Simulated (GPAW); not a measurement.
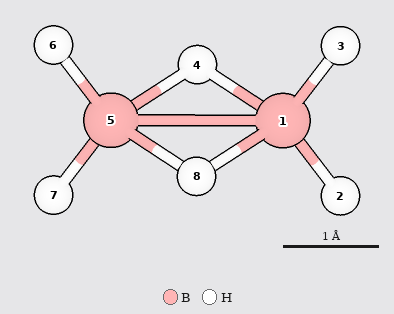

Fig. 1: The structure (ball-and-stick view, seen at a tilt; atoms are numbered from 1 in the order of the input). Bond lengths as drawn: B–B 1.81 Å and B–H 1.17 to 1.31 Å.

Run report: B2H6, property calculation

System: B2H6.
Method: AM05/real-space grid, scalar-relativistic datasets + spin-orbit (GPAW 26.7.0).

The geometry comes from this level: GFN2-xTB.

The program's output
```
Energy                  -33.57917 eV
Forces (eV/Ang)
B    -0.5658   -0.8993    0.0356
H     0.6777   -0.2591    0.0032
H    -0.5499    0.4871    0.0014
H    -0.0099   -0.0151   -0.5945
B     0.5739    0.9041   -0.0168
H    -0.6848    0.2581    0.0007
H     0.5499   -0.4937    0.0007
H     0.0101    0.0183    0.5756
Dipole: 0.001 D
HOMO = -7.718 eV
LUMO: -2.109 eV
Gap: 5.609 eV
Levels with spin-orbit coupling (eV):
[-16.41  -16.41  -11.296 -11.296 -10.327 -10.327  -9.242  -9.242  -9.18
  -9.18   -7.718  -7.718  -2.109  -2.109   0.103   0.103   0.611   0.611
   0.753   0.753   0.826   0.826   2.572   2.572]
```

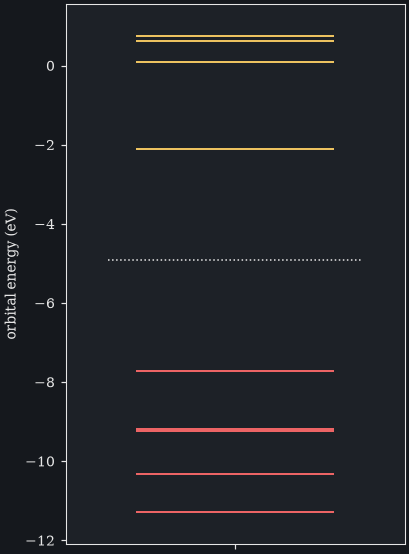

Fig. 2: Orbital energies near the frontier; the dotted line parts filled from empty levels, and levels within 0.02 eV of each other stand side by side. Highest filled −7.72 eV, lowest empty −2.11 eV, 5.61 eV apart.

This output came from the following input.

The input (sp.py)
```python
import numpy as np
from ase.io.zmatrix import parse_zmatrix
from ase.units import Debye
from gpaw import GPAW, setup_paths
from gpaw.atom.configurations import parameters
from gpaw.atom.generator import Generator
from gpaw.spinorbit import soc_eigenstates

molecule = parse_zmatrix("""
B
H 1 1.174182
H 1 1.173924 2 117.84299
H 1 1.310426 3 110.89195 2 -129.2555
B 4 1.312862 1 87.21406 3 -113.56558
H 5 1.173877 4 110.80847 1 113.62076
H 5 1.173698 6 117.8962 4 -129.0722
H 5 1.311335 7 110.84618 6 129.30897
""")
molecule.center(vacuum=4.5)

for symbol in ['B', 'H']:
    Generator(symbol, xcname='AM05', scalarrel=True, nofiles=True, txt=None).run(**parameters[symbol])
setup_paths.insert(0, '.')

dft = GPAW(mode='fd',
           h=0.2,
           xc='AM05',
           eigensolver='rmm-diis',
           maxiter=120,
           poissonsolver={'name': 'MomentCorrectionPoissonSolver', 'poissonsolver': 'fast', 'moment_corrections': 4},
           symmetry='off',
           txt='gs.txt')
molecule.calc = dft

energy = molecule.get_potential_energy()
print(f'Energy                  {energy:.5f} eV')
forces = molecule.get_forces()
print('Forces (eV/Ang)')
for symbol, f in zip(molecule.symbols, forces):
    print(f'{symbol:2} {f[0]:9.4f} {f[1]:9.4f} {f[2]:9.4f}')
dipole = molecule.get_dipole_moment() / Debye
print(f'Dipole: {np.linalg.norm(dipole):.3f} D')
homo, lumo = dft.get_homo_lumo()
print(f'HOMO = {homo:.3f} eV')
print(f'LUMO: {lumo:.3f} eV')
print(f'Gap: {lumo - homo:.3f} eV')

soc = soc_eigenstates(dft)
soc_levels = soc.eigenvalues()[0]
print('Levels with spin-orbit coupling (eV):')
print(soc_levels.round(3))
```

Command:
```bash
python3 sp.py
```

Results in brief

```csv
quantity,value
outcome,converged
energy relative to the program's reference atoms,−33.5792 eV
largest force,1.071 eV/Å
HOMO,−7.72 eV
LUMO,−2.11 eV
dipole moment,0.00 D
hardware,"1 thread of Arm Neoverse V1, 24 GiB of memory available, shared host"
wall time,37 s
peak memory,0.61 GiB
```

Remarks

Further notes kept with the run: datasets made with stock radii, not tested.
